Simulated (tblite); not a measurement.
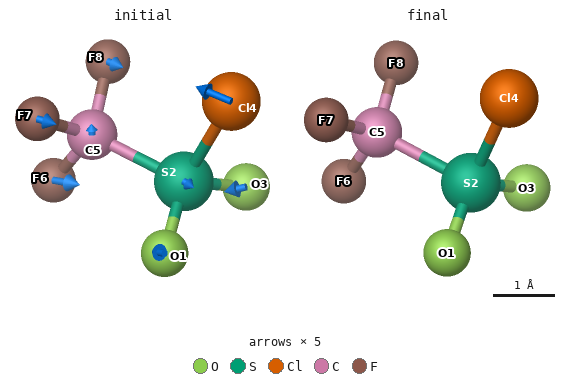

The structure of CF₃SO₂Cl before (left) and after (right) a relaxation, at one scale. The blue arrows give the displacements, magnified 5 times.

Style: ball-and-stick. Shown at a tilt.

Computed with GFN2-xTB geometry optimisation, gas phase in tblite 0.8.0. 

Q: What changed between the two?

A: Cl4 moves most after the best rigid fit: 0.14 Å. By element the largest moves are Cl 0.14 Å, F 0.11 Å, O 0.08 Å, S 0.05 Å, C 0.04 Å. Near-neighbour distances that change, for instance: S2–C5 1.816 → 1.874 Å, S2–Cl4 2.061 → 2.005 Å, O1–S2 1.468 → 1.417 Å, C5–F8 1.366 → 1.319 Å. Among the angles between lasting bonds that change: Cl4–S2–C5 106.1° → 100.1°, S2–C5–F6 113.3° → 107.7°, O1–S2–Cl4 103.6° → 109.2°. After 27 geometry steps the energy has fallen by 41.7 kJ/mol. Cost: 0.12 s on 1 thread of Intel(R) Xeon(R) 6975P-C (shared host).
